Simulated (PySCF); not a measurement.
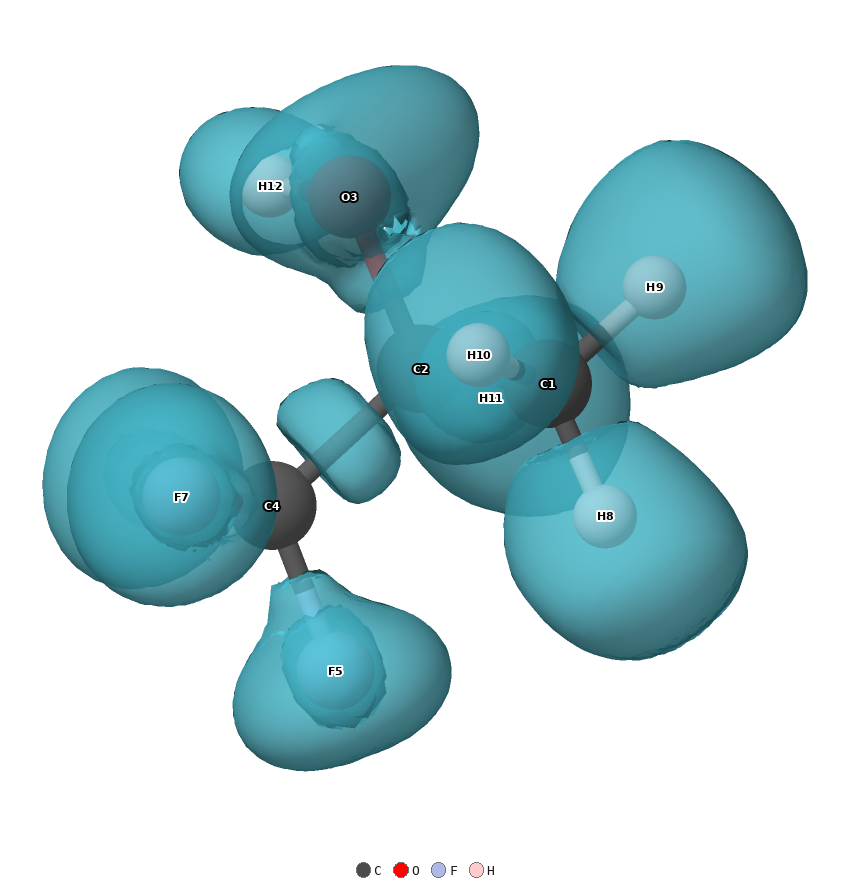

C$_{3}$H$_{5}$F$_{3}$O (SMILES C[C@H](O)C(F)(F)F). Isosurface of the ELF at 0.75 (cyan), seen at a tilt. Core shells and regions of very low density are left out.

Geometry: PBE0-D3(BJ)/def2-TZVP.

All numbers below come from PySCF, PBE0/pcSseg-2, SCF density, gas phase, non-relativistic.

```xyz
12

C     0.9964   -0.9884   -0.1345
C     0.1663    0.2497   -0.3673
O     0.9060    1.3651    0.0511
C    -1.1582    0.1898    0.3837
F    -1.9362   -0.7916   -0.0875
F    -1.8329    1.3444    0.2282
F    -1.0060   -0.0036    1.6933
H     0.4521   -1.8843   -0.4343
H     1.9113   -0.9200   -0.7228
H     1.2648   -1.0677    0.9194
H    -0.1080    0.3262   -1.4293
H     0.3879    2.1602   -0.1059
```

Describe the localisation domains.

Answer. The surface consists of two regions between bonded C–C atoms (shared pairs), four regions around hydrogen nuclei, three regions on F in which the atom's valence shell and bonds are merged and one joined region spread over several atoms (H, O), in which their bonds and any lone pairs are merged.

Values along some short contacts:
C–F (1.33 Å): the ELF peaks at about 0.85 between the atoms, as expected for a polar covalent bond. C–O (1.40 Å): the ELF peaks at about 0.90 between the atoms; a shared but strongly polarised pair.

Run time: the PBE0/pcSseg-2 NMR shielding run behind this (12 atoms in its input) needed 44 s of wall time on one thread of Arm Neoverse V2, with a peak memory of 1.3 GiB. The host was shared with other jobs, which can slow a run.
